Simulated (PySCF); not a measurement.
Geometry relaxation of CHClF$_{4}$GeO

System: CHClF$_{4}$GeO, SMILES [OH][Ge]([F])([Cl])[C](F)(F)F.
Method: PBE0-D3(BJ)/def2-SVP geometry optimisation, gas phase (PySCF 2.14.0).

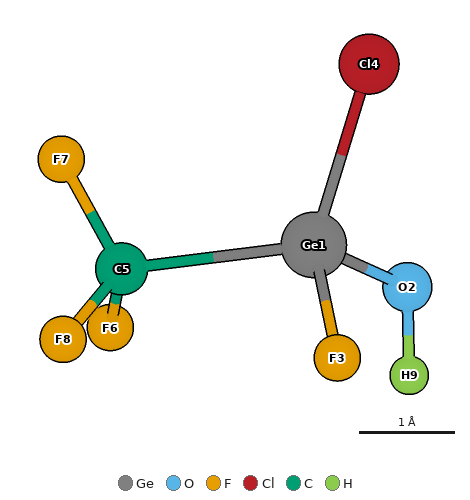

Fig. 1: The starting structure (ball-and-stick view, seen at a tilt; atoms are numbered from 1 in the order of the input). Sticks mark near contacts. Bond lengths as drawn: Cl–Ge 2.09 Å, C–F 1.32 to 1.33 Å, C–Ge 2.09 Å, F–Ge 1.75 Å, Ge–O 1.69 Å and H–O 0.97 Å.

The input
```
{"job": {"xc": "PBE0", "basis": "def2-SVP", "d3": "d3bj", "grid": 2, "kind": "geom", "shake": 0.01}, "charge": 0, "multiplicity": 1}
Ge     0.668979     0.520233    -0.114944
O      1.762466    -0.656960    -0.637318
F      1.096776     0.918090     1.531996
Cl     0.855816     2.187197    -1.363038
C     -1.253073    -0.255493     0.114623
F     -1.213607    -1.572129    -0.040364
F     -2.093864     0.229435    -0.781600
F     -1.746720    -0.006103     1.322493
H      1.967475    -1.387417    -0.040397
```

The first line tells a small driver script what to run in PySCF; the rest is the geometry in Å.

Run as:
```bash
OMP_NUM_THREADS=1 python <driver script> task.json out
```

Log
```
step   0  E = -3048.90364072  max force = 0.037670
step   1  E = -3048.90742167  max force = 0.024528
step   2  E = -3048.90858712  max force = 0.004103
step   3  E = -3048.90871634  max force = 0.001375
step   4  E = -3048.90876105  max force = 0.000928
step   5  E = -3048.90881168  max force = 0.001410
step   6  E = -3048.90890928  max force = 0.002235
step   7  E = -3048.90890512  max force = 0.008068
step   8  E = -3048.90922466  max force = 0.005089
step   9  E = -3048.90946215  max force = 0.001199
step  10  E = -3048.90983399  max force = 0.000698
step  11  E = -3048.90989278  max force = 0.004132
step  12  E = -3048.91017200  max force = 0.001681
step  13  E = -3048.91019220  max force = 0.000941
step  14  E = -3048.91019058  max force = 0.000410
optimisation converged
```

Trajectory as extended XYZ (Å, eV, eV/Å), 15 frames, from step=0 to step=14
```
9
Properties=species:S:1:pos:R:3:forces:R:3 step=0 energy=-82964.89391
Ge    0.6690    0.5202   -0.1149   -1.9371   0.2662   1.7682
O     1.7625   -0.6570   -0.6373    1.2523  -1.2904  -0.7356
F     1.0968    0.9181    1.5320   -0.0883   0.0448  -0.4649
Cl    0.8558    2.1872   -1.3630   -0.0606   0.3476  -0.2466
C    -1.2531   -0.2555    0.1146    0.7368   0.5352  -0.0071
F    -1.2136   -1.5721   -0.0404    0.2097  -0.3833  -0.0233
F    -2.0939    0.2294   -0.7816   -0.1957   0.2548  -0.3055
F    -1.7467   -0.0061    1.3225    0.1700   0.1061   0.0236
H     1.9675   -1.3874   -0.0404   -0.0872   0.1190  -0.0088
9
Properties=species:S:1:pos:R:3:forces:R:3 step=1 energy=-82964.99679
Ge    0.6577    0.4491    0.0570    0.4995  -0.4503  -1.2613
O     1.8236   -0.7617   -0.5131   -0.4857   0.6580   0.1965
F     0.9847    0.8489    1.6769    0.2105   0.1552   0.7483
Cl    0.8311    2.1674   -1.1829    0.0866  -0.1186   0.1399
C    -1.2191   -0.1894   -0.0270   -0.3762  -0.1520  -0.0322
F    -1.2432   -1.5085   -0.2370    0.0146  -0.0054   0.0032
F    -1.8955    0.3982   -1.0099    0.0853  -0.0438   0.0355
F    -1.8527    0.0549    1.1159   -0.0374   0.0269   0.0858
H     1.9574   -1.4826    0.1120    0.0029  -0.0699   0.0842
9
Properties=species:S:1:pos:R:3:forces:R:3 step=2 energy=-82965.02850
Ge    0.6648    0.4511    0.0390   -0.0507  -0.0807  -0.2110
O     1.8214   -0.7404   -0.5216   -0.1320   0.1315   0.1087
F     1.0167    0.8447    1.6830   -0.0066  -0.0351  -0.0277
Cl    0.8703    2.1737   -1.1781    0.0250  -0.0308   0.0611
C    -1.2392   -0.2010   -0.0248    0.0263  -0.0049   0.0682
F    -1.2604   -1.5214   -0.2267    0.0317   0.0522   0.0312
F    -1.9172    0.3785   -1.0095    0.0562  -0.0158   0.0353
F    -1.8660    0.0512    1.1219    0.0277  -0.0026  -0.0483
H     1.9536   -1.4600    0.1086    0.0224  -0.0136  -0.0177
9
Properties=species:S:1:pos:R:3:forces:R:3 step=3 energy=-82965.03202
Ge    0.6572    0.4504    0.0274   -0.0043   0.0641  -0.0009
O     1.8121   -0.7338   -0.5274    0.0089  -0.0417   0.0251
F     1.0129    0.8344    1.6745   -0.0171  -0.0291  -0.0456
Cl    0.8757    2.1798   -1.1722    0.0099   0.0075   0.0156
C    -1.2368   -0.2022   -0.0199    0.0380   0.0148   0.0707
F    -1.2512   -1.5234   -0.2107   -0.0113  -0.0062   0.0166
F    -1.9158    0.3693   -1.0068   -0.0307  -0.0131  -0.0146
F    -1.8586    0.0573    1.1269   -0.0078  -0.0054  -0.0343
H     1.9486   -1.4554    0.1001    0.0144   0.0089  -0.0327
9
Properties=species:S:1:pos:R:3:forces:R:3 step=4 energy=-82965.03324
Ge    0.6555    0.4527    0.0197   -0.0077   0.0456   0.0380
O     1.8100   -0.7296   -0.5364    0.0279  -0.0477  -0.0280
F     1.0129    0.8267    1.6677   -0.0074  -0.0117  -0.0038
Cl    0.8812    2.1892   -1.1662   -0.0017   0.0112  -0.0018
C    -1.2372   -0.2027   -0.0139   -0.0084   0.0014   0.0386
F    -1.2495   -1.5258   -0.1903    0.0111  -0.0319   0.0079
F    -1.9226    0.3550   -1.0044   -0.0225   0.0059  -0.0380
F    -1.8584    0.0654    1.1303    0.0073   0.0186   0.0003
H     1.9521   -1.4545    0.0854    0.0015   0.0085  -0.0132
9
Properties=species:S:1:pos:R:3:forces:R:3 step=5 energy=-82965.03461
Ge    0.6532    0.4567    0.0109    0.0034  -0.0039   0.0603
O     1.8042   -0.7235   -0.5573    0.0233  -0.0086  -0.0725
F     1.0152    0.8143    1.6607    0.0100   0.0040   0.0277
Cl    0.8823    2.2042   -1.1565   -0.0120   0.0120  -0.0138
C    -1.2376   -0.2040   -0.0030   -0.0035   0.0094  -0.0213
F    -1.2419   -1.5311   -0.1512   -0.0011  -0.0157   0.0107
F    -1.9304    0.3289   -1.0035   -0.0073  -0.0148  -0.0134
F    -1.8557    0.0851    1.1370   -0.0009   0.0183   0.0060
H     1.9547   -1.4542    0.0547   -0.0119  -0.0006   0.0164
9
Properties=species:S:1:pos:R:3:forces:R:3 step=6 energy=-82965.03727
Ge    0.6500    0.4652   -0.0018    0.0160  -0.0678   0.0796
O     1.7900   -0.7077   -0.6080    0.0121   0.0490  -0.1045
F     1.0298    0.7890    1.6506    0.0322   0.0175   0.0453
Cl    0.8743    2.2342   -1.1356   -0.0292   0.0134  -0.0217
C    -1.2359   -0.2075    0.0208   -0.0374  -0.0007  -0.1149
F    -1.2244   -1.5412   -0.0609    0.0067  -0.0017   0.0147
F    -1.9416    0.2646   -1.0032    0.0369  -0.0310   0.0143
F    -1.8536    0.1303    1.1458   -0.0123   0.0348   0.0399
H     1.9555   -1.4505   -0.0158   -0.0248  -0.0134   0.0474
9
Properties=species:S:1:pos:R:3:forces:R:3 step=7 energy=-82965.03716
Ge    0.6291    0.5082   -0.0532    0.0494  -0.3456   0.0845
O     1.7016   -0.6147   -0.8523   -0.0079   0.2137  -0.1962
F     1.1162    0.6709    1.5940    0.1013   0.0484   0.1055
Cl    0.8168    2.3685   -1.0295   -0.0964   0.0332  -0.0363
C    -1.2182   -0.2331    0.1338   -0.1256  -0.0984  -0.4148
F    -1.1026   -1.5426    0.3945    0.0127   0.0857  -0.0037
F    -1.9591   -0.1005   -0.9707    0.2126   0.0000   0.1599
F    -1.8663    0.3314    1.1379   -0.0891   0.1263   0.1522
H     1.9267   -1.4117   -0.3626   -0.0570  -0.0632   0.1489
9
Properties=species:S:1:pos:R:3:forces:R:3 step=8 energy=-82965.04585
Ge    0.6388    0.4898   -0.0323    0.0354  -0.2009   0.0592
O     1.7325   -0.6438   -0.7870   -0.0136   0.1445  -0.1124
F     1.1006    0.7004    1.6175    0.0770   0.0232   0.0654
Cl    0.8170    2.3280   -1.0561   -0.0658   0.0143  -0.0236
C    -1.2240   -0.2235    0.1005   -0.0752  -0.0376  -0.2617
F    -1.1485   -1.5498    0.2648   -0.0048   0.0375   0.0170
F    -1.9474    0.0146   -0.9940    0.1307  -0.0033   0.0906
F    -1.8639    0.2866    1.1423   -0.0434   0.0648   0.0758
H     1.9390   -1.4259   -0.2639   -0.0404  -0.0423   0.0897
9
Properties=species:S:1:pos:R:3:forces:R:3 step=9 energy=-82965.05231
Ge    0.6505    0.4682   -0.0077    0.0222  -0.0565   0.0059
O     1.7506   -0.6684   -0.7486   -0.0152   0.0616  -0.0100
F     1.1130    0.7046    1.6397    0.0391   0.0010   0.0087
Cl    0.8014    2.2931   -1.0644   -0.0219   0.0034   0.0026
C    -1.2265   -0.2111    0.0766   -0.0198  -0.0064  -0.0507
F    -1.1962   -1.5439    0.1870   -0.0187   0.0237   0.0003
F    -1.9162    0.1008   -1.0166    0.0363  -0.0373   0.0075
F    -1.8704    0.2764    1.1305   -0.0120   0.0250   0.0186
H     1.9379   -1.4431   -0.2049   -0.0100  -0.0146   0.0171
9
Properties=species:S:1:pos:R:3:forces:R:3 step=10 energy=-82965.06243
Ge    0.6524    0.4654   -0.0116    0.0116  -0.0140  -0.0161
O     1.7174   -0.6390   -0.8476   -0.0242   0.0359   0.0344
F     1.1817    0.6374    1.6245    0.0290  -0.0099  -0.0194
Cl    0.7505    2.3300   -1.0048   -0.0059   0.0026   0.0162
C    -1.2193   -0.2117    0.1169    0.0020  -0.0104   0.0253
F    -1.1811   -1.5249    0.3714   -0.0334   0.0163   0.0151
F    -1.8888   -0.0281   -1.0160    0.0086  -0.0091  -0.0334
F    -1.8864    0.3833    1.1002    0.0090  -0.0036  -0.0205
H     1.9178   -1.4360   -0.3412    0.0032  -0.0078  -0.0017
9
Properties=species:S:1:pos:R:3:forces:R:3 step=11 energy=-82965.06403
Ge    0.6584    0.4529   -0.0295    0.0408   0.0970  -0.0542
O     1.5986   -0.5508   -1.1066    0.0076  -0.0528   0.1177
F     1.3742    0.4400    1.5442    0.0197   0.0088  -0.0715
Cl    0.6504    2.4160   -0.8187    0.0214  -0.0045   0.0181
C    -1.1949   -0.2136    0.2267   -0.0117  -0.0673   0.2125
F    -1.1447   -1.3670    0.9062   -0.0651   0.0449  -0.0676
F    -1.7888   -0.4436   -0.9385   -0.0558   0.0035  -0.0609
F    -1.9375    0.6449    0.9197    0.0072  -0.0492  -0.0408
H     1.8285   -1.4023   -0.7117    0.0360   0.0196  -0.0533
9
Properties=species:S:1:pos:R:3:forces:R:3 step=12 energy=-82965.07163
Ge    0.6571    0.4557   -0.0164   -0.0447   0.0168  -0.0203
O     1.6682   -0.5971   -0.9745   -0.0167  -0.0215   0.0411
F     1.2907    0.5346    1.5891    0.0126  -0.0066  -0.0143
Cl    0.6943    2.3742   -0.9063    0.0075   0.0040   0.0131
C    -1.2137   -0.2122    0.1703    0.0450  -0.0182   0.0864
F    -1.1856   -1.4668    0.6345   -0.0049   0.0187  -0.0101
F    -1.8410   -0.2192   -1.0008   -0.0232   0.0032  -0.0505
F    -1.9166    0.5295    1.0204    0.0058  -0.0099  -0.0245
H     1.8905   -1.4223   -0.5246    0.0185   0.0134  -0.0209
9
Properties=species:S:1:pos:R:3:forces:R:3 step=13 energy=-82965.07218
Ge    0.6545    0.4567   -0.0193   -0.0131   0.0092  -0.0074
O     1.6573   -0.5875   -0.9947   -0.0160  -0.0151   0.0191
F     1.3063    0.5203    1.5796    0.0064  -0.0023  -0.0088
Cl    0.6869    2.3839   -0.8900    0.0000   0.0038   0.0086
C    -1.2125   -0.2150    0.1805    0.0177  -0.0171   0.0484
F    -1.1799   -1.4572    0.6758   -0.0040   0.0206  -0.0079
F    -1.8362   -0.2546   -0.9928   -0.0075  -0.0003  -0.0325
F    -1.9221    0.5450    1.0080    0.0024  -0.0111  -0.0109
H     1.8898   -1.4153   -0.5552    0.0142   0.0123  -0.0087
9
Properties=species:S:1:pos:R:3:forces:R:3 step=14 energy=-82965.07214
Ge    0.6501    0.4588   -0.0217    0.0211  -0.0017   0.0033
O     1.6383   -0.5676   -1.0294   -0.0153  -0.0017  -0.0153
F     1.3357    0.4965    1.5636   -0.0048   0.0035   0.0069
Cl    0.6656    2.4015   -0.8571   -0.0091   0.0038   0.0006
C    -1.2103   -0.2221    0.1972   -0.0135  -0.0121  -0.0094
F    -1.1718   -1.4403    0.7462    0.0009   0.0057  -0.0057
F    -1.8212   -0.3196   -0.9815    0.0135   0.0005   0.0048
F    -1.9364    0.5664    0.9817   -0.0022  -0.0051   0.0042
H     1.8939   -1.3971   -0.6071    0.0095   0.0070   0.0107
```

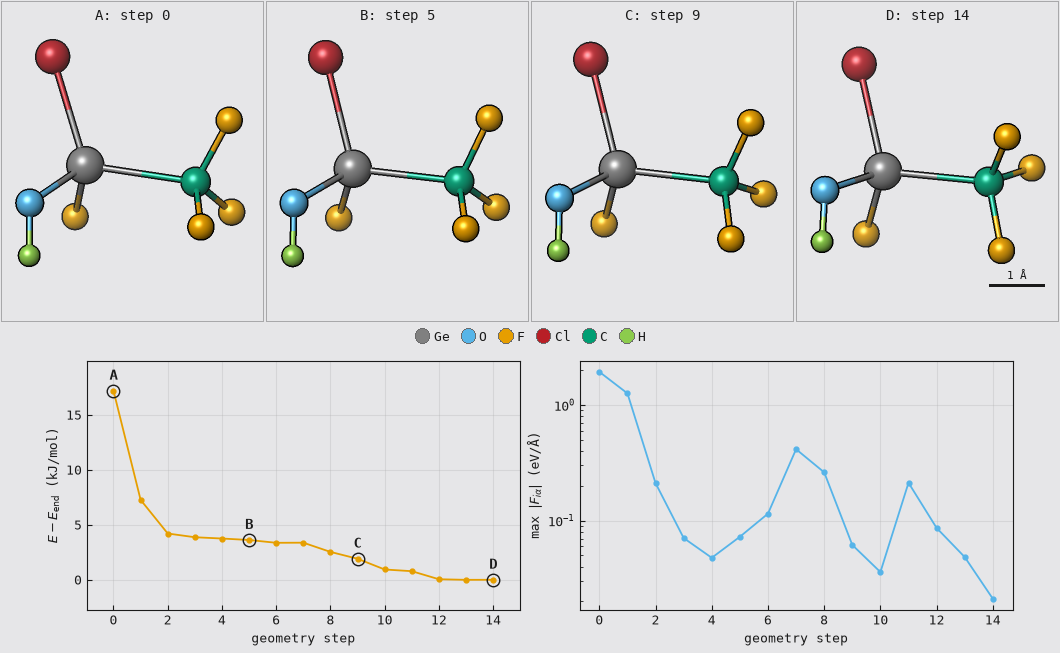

Fig. 2: Frames of the relaxation (ball-and-stick view, seen at an oblique angle) above the curves, on which the letters mark them (steps are counted from 0).

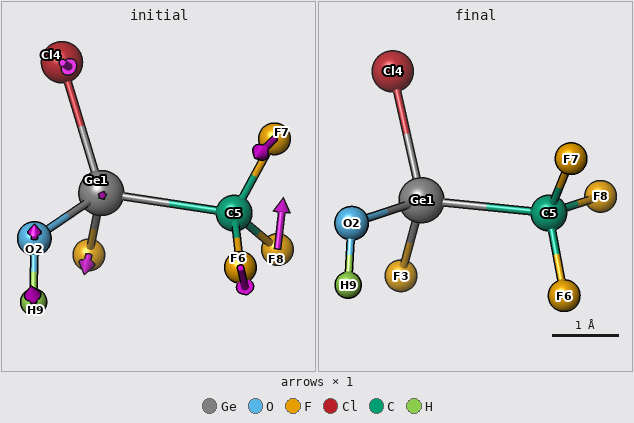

Fig. 3: Before (left) and after (right) the relaxation, at one scale (ball-and-stick view, seen at an oblique angle). The pink arrows give the displacements, at true length. The largest move after the best rigid fit is that of F8, 0.81 Å. By element the largest moves are F 0.81 Å, Cl 0.50 Å, H 0.38 Å, O 0.27 Å, Ge 0.13 Å, C 0.05 Å. Distances before and after: Ge1–C5 2.085 → 1.993 Å, Ge1–O2 1.689 → 1.745 Å, Ge1–Cl4 2.091 → 2.115 Å, Ge1–F3 1.747 → 1.728 Å. Among the angles that change: Cl4–Ge1–C5 116.4° → 111.4°, Ge1–O2–H9 118.3° → 113.8°, F3–Ge1–C5 101.9° → 106.1°. The energy falls by 17.2 kJ/mol in 14 geometry steps. Largest force component: 1.9 eV/Å at the start, 0.021 eV/Å at the end. (Atoms are counted from 1 in the order of the input.)

Summary

- outcome: converged
- total energy: −3048.910191 hartree
- dipole moment: 1.45 D
- point group: C1
- hardware: 1 CPU thread, shared host
- wall time: 3.6 min
- peak memory: 0.74 GiB

Hardware: one thread of Arm Neoverse V1. The machine was shared with other jobs.
